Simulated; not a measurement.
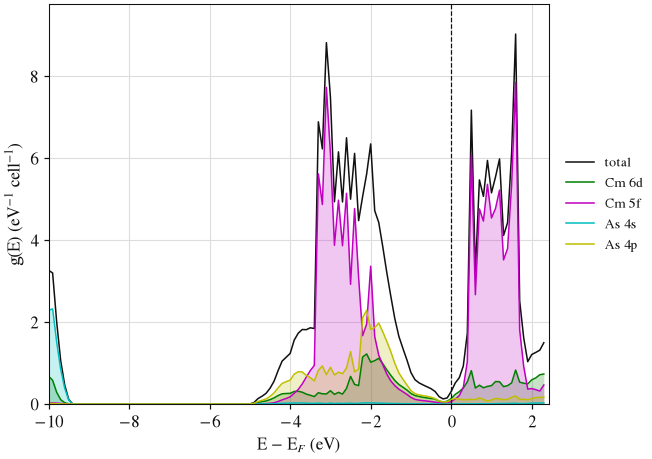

Density of states. Energies are counted from the Fermi level. The partial curves are projected on Löwdin-orthogonalised atomic shells.

The input:

```
crystal:
  lattice:
    - [0.0, 2.9461277357, 2.9461277357]
    - [2.9461277357, 0.0, 2.9461277357]
    - [2.9461277357, 2.9461277357, 0.0]
  atoms:
    - { symbol: Cm, position: [0.5, 0.5, 0.5], spin: 7.0, spin_axis: [1.0, 0.0, 0.0] }
    - { symbol: As, position: [0.0, 0.0, 0.0] }
basis:
  ecutwfc: 420
  ecutrho_ratio: 4
kpoints:
  mp_grid: { grid: [10, 10, 10] }
hamiltonian:
  xc: pbe
scf:
  occupations: { method: gaussian, width: 0.05 }
output:
  forces: true
  stress: true
  eigenvalues: true
  populations: true
  hubbard: { sites: [{ species: Cm, l: f }] }
  dos: { projected: true, de: 0.02 }
magnetization:
  noncollinear: true
  spin_orbit: true
```

Launched with:
```bash
dft run input.yaml --threads 4 --pin off --max-ram 8192MiB --backend cpu --events-out ev --progress --plain --runs-dir out
```

> Metal or insulator, and how many states lie at the Fermi level?

It is a metal. The density of states at the Fermi level isn't well fixed here: it changes fast, and within 0.3 eV it runs from 0.12 to 0.93 per eV and cell.

> Where is the centre of the Cm 5f band?

Over the range shown, the centre of the Cm 5f weight lies 0.9 eV below the Fermi level, and about 50 % of the shell is filled.

The run is magnetic, with a net spin moment of 6.6 μB a cell, so time reversal doesn't pair the spinor levels. The run may have settled in a state above the lowest, so this need not be the ground state.

Cost: a run of the PBE single point with spin-orbit coupling behind this (2 atoms in its input) needed 38 s on 4 threads of Arm Neoverse V1, with a peak memory of 0.88 GiB. The host was shared with other jobs. The program was a development build.
